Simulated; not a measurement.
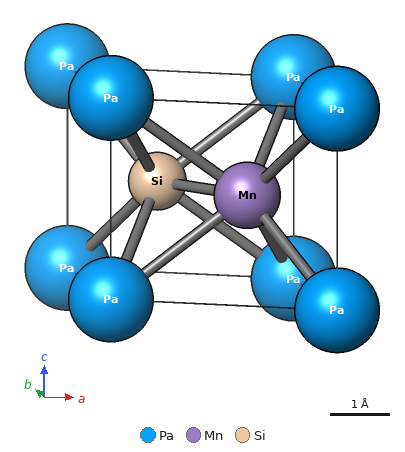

Crystalline PaMnSi (built on the BaPtSb type) (coarse preliminary run), before the relaxation. Style: ball-and-stick. Shown: the cell of the calculation, slightly off an axis.

Case: volume 17.195 Å^3/atom.

The calculation used DFT PBEsol, scalar-relativistic, plane waves, PAW.

Input file:
```yaml
crystal:
  lattice:
    - [4.1267323159, 1.0e-10, 0.0]
    - [-2.063366158, 3.5738550201, 0.0]
    - [0.0, 0.0, 3.4977470456]
  atoms:
    - { symbol: Pa, position: [0.0, 0.0, 0.0], spin: -0.1 }
    - { symbol: Mn, position: [0.6666666667, 0.3333333333, 0.5], spin: 1.95 }
    - { symbol: Si, position: [0.3333333333, 0.6666666667, 0.5] }
basis:
  ecutwfc: 420
  ecutrho_ratio: 4
kpoints:
  mp_grid: { grid: [6, 6, 4] }
hamiltonian:
  xc: pbesol
scf:
  occupations: { method: gaussian, width: 0.05 }
output:
  forces: true
  stress: true
  eigenvalues: true
  populations: true
magnetization:
  spin_polarized: true
relax:
  f_tol: 0.01
  max_steps: 40
  cell: { stress_tol: 0.1, fix: [volume] }
```

**Where does the relaxation end?**

No atom moves by more than 0.005 Å relative to the cell. The drawn cell changes at constant volume: a = b 4.127 → 4.138 Å (+0.3 %), c 3.498 → 3.479 Å (−0.5 %). Near-neighbour distances that change, for instance: Pa1–Pa1 3.498 → 3.479 Å, Mn2–Si3 2.383 → 2.389 Å. The space group stays P-6m2 (No. 187). The energy falls by 0.3 meV per atom in 1 accepted move (2 points after the start). All forces vanish by symmetry, so only the cell relaxes. Pressure: 0.08 GPa at the start and −0.13 GPa at the end. At 1 point the geometry stayed and the basis and grid were re-selected for the new cell (energy shift of less than 0.05 meV per atom at most each time).

Step by step:

```json
{"step": "0", "E − E(0), meV/atom": "0.00", "pressure, GPa": "0.08", "note": ""}
{"step": "1", "E − E(0), meV/atom": "-0.32", "pressure, GPa": "-0.13", "note": ""}
{"step": "2", "E − E(0), meV/atom": "-0.32", "pressure, GPa": "-0.13", "note": "same geometry, new basis"}
```

Final geometry:

```xyz
3
Lattice="4.1377 0.0000 0.0000 -2.0689 3.5834 0.0000 0.0000 0.0000 3.4792" Properties=species:S:1:pos:R:3 pbc="T T T"
Pa   -2.0689    3.5834    3.4792
Mn    2.0689    1.1945    1.7396
Si    0.0000    2.3889    1.7396
```

Limits of the set-up: the k-point mesh is coarse for a cell with partly filled bands.

Run time: a run of the PBEsol fixed-volume relaxation behind this (3 atoms in its input) took 6 s (wall time) on 4 threads of Arm Neoverse V1, with a peak memory of 0.44 GiB. Command: `dft run input.yaml --threads 4 --pin off --max-ram 4096MiB --backend cpu --events-out ev --progress --plain --runs-dir out`. The host was shared, and the program was a development build.
